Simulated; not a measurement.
# Hf/GaN/TaC, plane by plane

A film of GaN between Hf and TaC, with empty space beyond the electrodes. The atoms were relaxed with PBE.

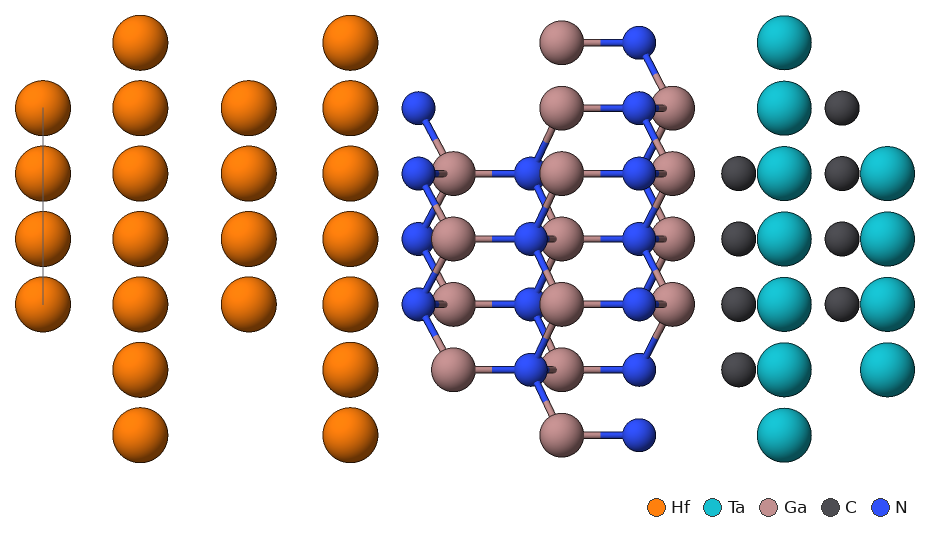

GaN has the zinc-blende structure here. Left to right the picture shows four planes of Hf, six planes that each hold Ga or N, and four planes of TaC. From its first to its last plane the GaN film measures 6.21 Å. Next to it the electrodes' nearest planes stand 1.67 Å away on the left and 1.62 Å on the right. To share one net in the plane, the materials are stretched (+) or compressed (−) along the interface: GaN by −0.5 % and TaC by +1.0 %.

| plane | atoms | distance to the next (Å) |
| --- | --- | --- |
| 1 | 1 Hf | 2.38 |
| 2 | 1 Hf | 2.65 |
| 3 | 1 Hf | 2.49 |
| 4 | 1 Hf | 1.67 |
| 5 | 1 N | 0.85 |
| 6 | 1 Ga | 1.89 |
| 7 | 1 N | 0.76 |
| 8 | 1 Ga | 1.89 |
| 9 | 1 N | 0.82 |
| 10 | 1 Ga | 1.62 |
| 11 | 1 C | 1.11 |
| 12 | 1 Ta | 1.42 |
| 13 | 1 C | 1.11 |
| 14 | 1 Ta |  |

Measured cost: 63 s on 4 threads of Arm Neoverse V1, shared host (relaxation of atoms, PBE, Hf4Ta2Ga3C2N3, 14 atoms, k-mesh 8×8×1, cutoff 420 eV).
